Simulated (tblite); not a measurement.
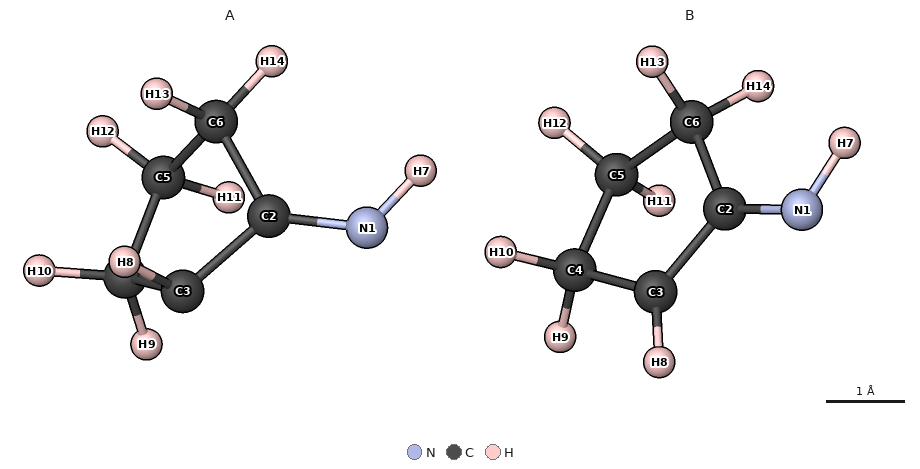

Two geometries of C₅H₈N (multiplicity 2), drawn at one scale. One is the start of a relaxation, the other its converged end. The picture is a ball-and-stick view, seen from a free direction.

Level of theory: tblite, GFN2-xTB geometry optimisation, gas phase. 

**Which one is relaxed?**

Structure B is the relaxed one. The atom that moves furthest after the best rigid fit is H8 (1.66 Å). Largest moves by element: H 1.66 Å, N 0.76 Å, C 0.34 Å. Near-neighbour distances that change, for instance: C2–C3 1.486 → 1.397 Å, C3–C4 1.554 → 1.478 Å, C3–H8 1.125 → 1.074 Å, C4–C5 1.488 → 1.538 Å. Bond angles that change, for instance: C4–C3–H8 103.3° → 124.0°, C2–C3–C4 98.8° → 112.0°, C2–C3–H8 111.7° → 123.9°. Over 49 geometry steps the energy falls by 168.5 kJ/mol.

Time and hardware: the GFN2-xTB geometry optimisation behind this (14 atoms in its input) took 0.21 s of wall time on one thread of Arm Neoverse V1, with a peak memory of 0.18 GiB. The host was shared, so the time is rough.
